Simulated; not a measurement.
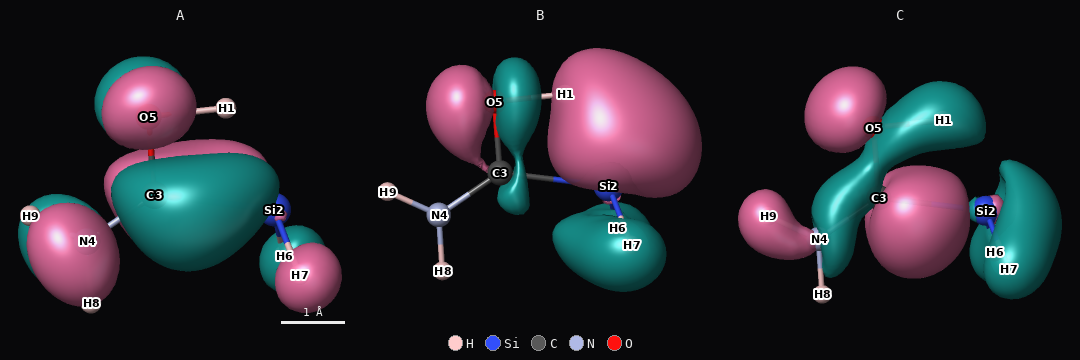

The picture shows: CH$_{5}$NOSi. Three frontier orbitals at ±0.1 Å⁻³ᐟ² (teal and pink are the two phases), in no order.

A transition-state structure; geometry: PBE0-D4/def2-TZVP.

These are results of RKS PBE0-D4/def2-TZVPP, not measurements.

```yaml
atoms:
  - { symbol: H, position_ang: [-1.2914, -0.8687, -1.0309] }
  - { symbol: Si, position_ang: [0.4091, -0.3613, -1.4726] }
  - { symbol: C, position_ang: [-0.3749, -0.0437, 0.2887] }
  - { symbol: N, position_ang: [-0.0251, 0.5002, 1.4375] }
  - { symbol: O, position_ang: [-1.5390, -0.5452, 0.1582] }
  - { symbol: H, position_ang: [1.7016, -1.0881, -1.2078] }
  - { symbol: H, position_ang: [0.8973, 0.9832, -1.9416] }
  - { symbol: H, position_ang: [0.8892, 0.8977, 1.5518] }
  - { symbol: H, position_ang: [-0.6667, 0.5260, 2.2167] }
```

> Which picture is the HOMO−1, the HOMO and the LUMO?

C is the HOMO−1 (−8.67 eV). By Hirshfeld shares it lies mainly on C3 (about 30 %), Si2 (about 25 %), O5 (about 25 %) and N4 (about 5 %). B is the HOMO (−5.93 eV). By Hirshfeld shares it lies mainly on Si2 (about 55 %), O5 (about 15 %) and H1 (about 15 %). A is the LUMO (−0.71 eV). By Hirshfeld shares it lies mainly on C3 (about 40 %), O5 (about 20 %), N4 (about 15 %) and Si2 (about 15 %).

> What is the HOMO–LUMO gap?

5.22 eV between the orbital energies.

Timing: the PBE0-D4/def2-TZVPP run behind this (9 atoms in its input) needed 1.9 s of wall time on 4 threads of Arm Neoverse V2. The command was `dft run in.yaml --threads 4 --pin off --events-out ev --progress --plain --max-ram 9574MiB`. The host was shared, so the time is rough. The program was a development build.
